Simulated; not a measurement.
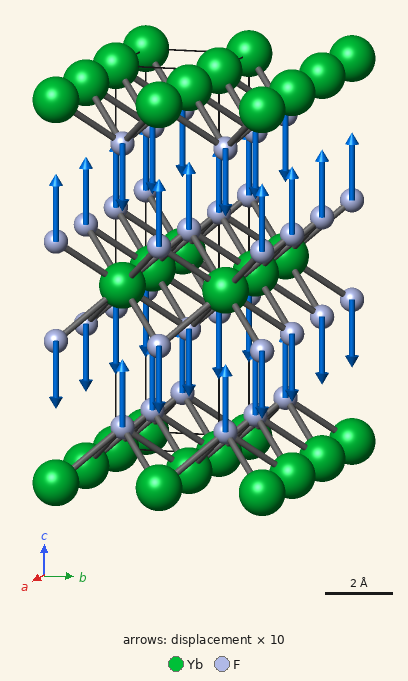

This is a relaxation of solid YbF$_{2}$ (a generated structure, set up in I4/mmm) (coarse preliminary run). The starting structure is drawn; blue arrows show the displacements (the part carried along by the change of the cell is left out), 10 times their true length.

The picture is a ball-and-stick view of the conventional cell (2 times the calculation's cell), repeated 3 × 2 × 1 with one cell outlined, seen slightly off an axis. Lengths and directions refer to the drawn axes.

These are results of an electronic-structure code, DFT PBE, scalar-relativistic, plane waves, PAW, not measurements. Settings: plane-wave cutoff 420 eV; k-point mesh 8 × 8 × 8; occupations gaussian; smearing width 0.1 eV; no spin polarisation; cell and atoms relaxed; force threshold 0.04 eV/Å; at most 70 steps.

Atoms of which element are displaced furthest, and by how much?

Fluorine: up to 0.21 Å, against 0.00 Å for ytterbium.

Describe the change and its energy.

The energy falls by 1.436 eV per cell of the calculation in 15 accepted moves (18 points after the start). Largest force component: 2.4 eV/Å at the start, 0.034 eV/Å at the end. The pressure goes from −10.70 to 0.22 GPa. At 3 points the geometry stayed and the basis and grid were re-selected for the new cell (energy shift of 10.8 meV per cell of the calculation at most each time). The largest moves relative to the cell, 0.21 Å, are those of F atoms. Yb stays in place. The volume changes by −37.3 %, with a = b 3.245 → 3.265 Å (+0.6 %), c 11.737 → 7.265 Å (−38.1 %). Among the contacts that change: F–Yb 4.343 → 2.480 Å, F–Yb 2.756 → 2.580 Å, Yb–Yb 3.245 → 3.265 Å. New bonds form, among them: F–Yb (4.34 → 2.48 Å). Bond angles that change, for instance: Yb–F–Yb 112.8° → 126.9°, Yb–F–Yb 72.1° → 78.5°. The space group stays I4/mmm (No. 139). Cost: 110 s on 1 thread of Intel(R) Xeon(R) Platinum 8259CL CPU @ 2.50GHz (Skylake/Cascade Lake), with other jobs on the host, peak memory 0.53 GiB.

Limits of the set-up: 4f states are treated without a Hubbard U.
